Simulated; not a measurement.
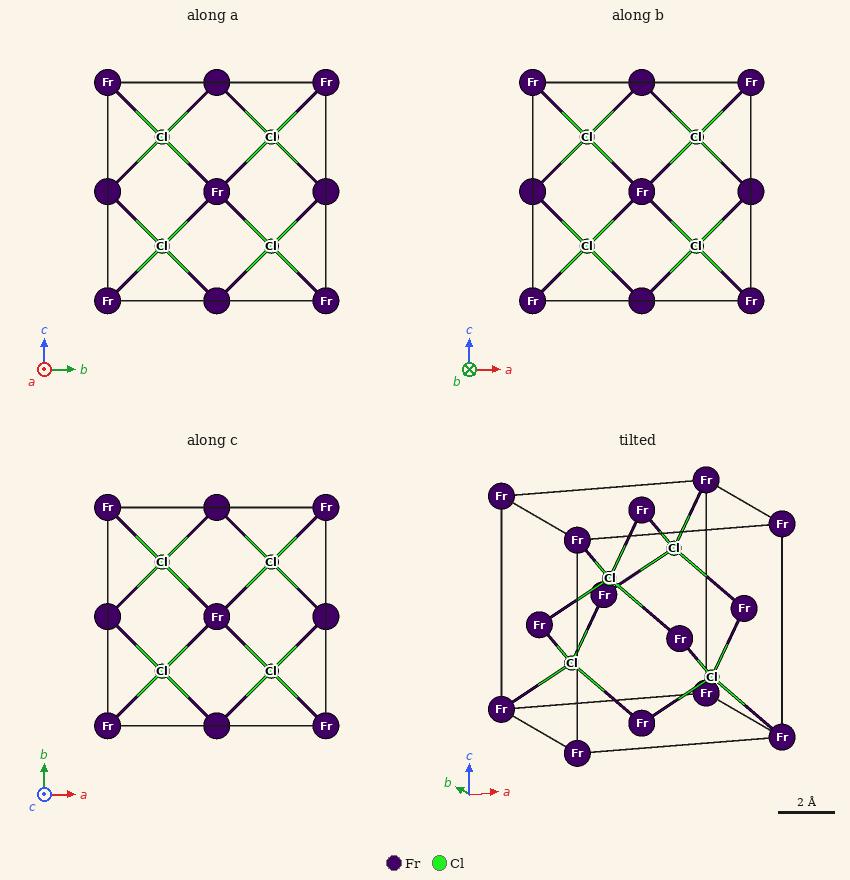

The crystal in a ball-and-stick representation, seen along the a axis, along the b axis, along the c axis and slightly off an axis. Thin lines show the conventional unit cell, with boundary atoms drawn in all their periodic places.

Lattice parameters: a = 7.9245 Å, b = 7.9245 Å, c = 7.9245 Å, α = 90.000°, β = 90.000°, γ = 90.000°.

> Set out the cell and atoms as a CIF with its space group and independent sites.

```cif
data_structure
_symmetry_space_group_name_H-M 'F -4 3 m'
_symmetry_Int_Tables_number 216
_cell_length_a 7.9245
_cell_length_b 7.9245
_cell_length_c 7.9245
_cell_angle_alpha 90.000
_cell_angle_beta 90.000
_cell_angle_gamma 90.000
_cell_volume 497.63
loop_
_atom_site_label
_atom_site_type_symbol
_atom_site_symmetry_multiplicity
_atom_site_Wyckoff_symbol
_atom_site_fract_x
_atom_site_fract_y
_atom_site_fract_z
_atom_site_occupancy
Fr1 Fr 4 a 0.0000 0.0000 0.0000 1
Cl1 Cl 4 d 0.2500 0.2500 0.7500 1
```

The cell started as a structure type filled with these elements by a generator (whether the compound takes this form wasn't checked). Earlier steps of the study may have refined or changed the cell and positions. It was the input of a calculation with the program.

Timing: the PBEsol single point behind this (2 atoms in its input) took 0.98 s on 4 threads (processor not recorded). The command was `dft run input.yaml --threads 4 --pin off --max-ram 4096MiB --backend cpu --events-out ev --progress --plain --runs-dir out`. The program was a development build.
